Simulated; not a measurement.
# CmSb (zincblende): the equilibrium volume

Method: DFT PBE+U (U_eff = 4 eV on Cm 5f), scalar-relativistic, plane waves, PAW.

## Step 1: The starting structure

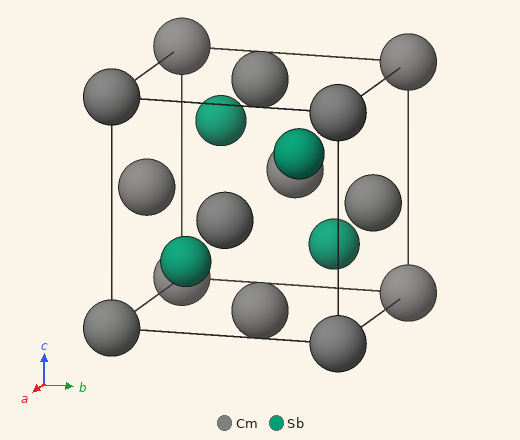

Start, viewed slightly off an axis; curium grey, antimony teal. Atoms on the faces are drawn again on the opposite ones. The cell drawn here is the conventional one, which holds 4 of the cells typed in the input.

Coordinates:

```xyz
2
Lattice="0.0000 3.5480 3.5480 3.5480 0.0000 3.5480 3.5480 3.5480 0.0000" Properties=species:S:1:pos:R:3 pbc="T T T"
Cm    0.0000    0.0000    0.0000
Sb    1.7740    1.7740    1.7740
```

The moments start at Cm 7.00 μB.

## Step 2: A coarse mesh, to find the state of the open shells

Contents of input.yaml:

```yaml
crystal:
  lattice:
    - [0.0, 3.5480059555, 3.5480059555]
    - [3.5480059555, 0.0, 3.5480059555]
    - [3.5480059555, 3.5480059555, 0.0]
  atoms:
    - { symbol: Cm, position: [0.0, 0.0, 0.0], spin: 7.0 }
    - { symbol: Sb, position: [0.25, 0.25, 0.25] }
basis:
  ecutwfc: 420
  ecutrho_ratio: 4
kpoints:
  mp_grid: { grid: [4, 4, 4] }
hamiltonian:
  xc: pbe
  hubbard: { sites: [{ species: Cm, l: f, u_eff: 4.0 }] }
scf:
  occupations: { method: gaussian, width: 0.05 }
output:
  forces: true
  stress: true
  eigenvalues: true
  populations: true
  hubbard: { sites: [{ species: Cm, l: f }] }
magnetization:
  spin_polarized: true
```

What time and memory should one allow on 2 threads of an x86-64 CPU, shared host?

About 12 s, with a peak of 0.45 GiB.
